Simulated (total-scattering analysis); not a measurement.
# The surroundings of an atom in liquid La₄Ti₉O₂₄

The sample is liquid La₄Ti₉O₂₄ at 2000 K, 74 atoms in a periodic box. The method: ab initio molecular dynamics, DFT, PBE, plane waves, PAW, Langevin thermostat, no spin, fixed volume, run in the unnamed code. The density is 4.60 g/cm³, the mean pressure 6.6 GPa. All curves are averages over 0.9 ps. That is long enough for bond lengths and angles, too short for slow changes of the network. How it was made: a classical melt of Nd4Ti9O24 with the elements renamed and the cell rescaled, then run at 2800 K with the same functional and set to 2000 K at once.

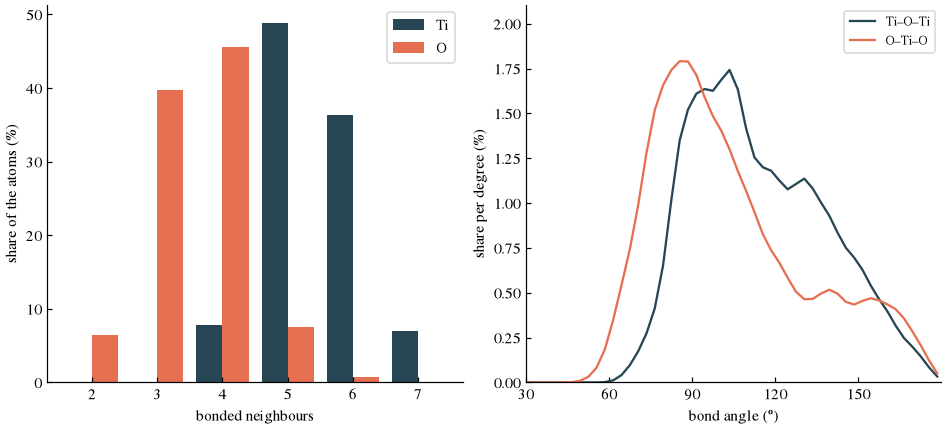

Two atoms count as bonded up to 3.54 Å for La–O and 2.82 Å for Ti–O, each the first minimum of its pair function. La has no bars, having too few atoms. 49 % of the Ti atoms have five neighbours (5.42 on average). 46 % of the O atoms have four neighbours (3.57 on average). The Ti–O–Ti angle is most common between 88° and 106°. The O–Ti–O angle is most common between 76° and 98°.

Unless a measurement is named, the values are calculated.

Cost of the run (unnamed code, dynamics of 762 steps, PBE, La4Ti9O24, 74 atoms, k-mesh 1×1×1, cutoff 330 eV): 2 h of wall time on 4 threads of Arm Neoverse V1, shared host.
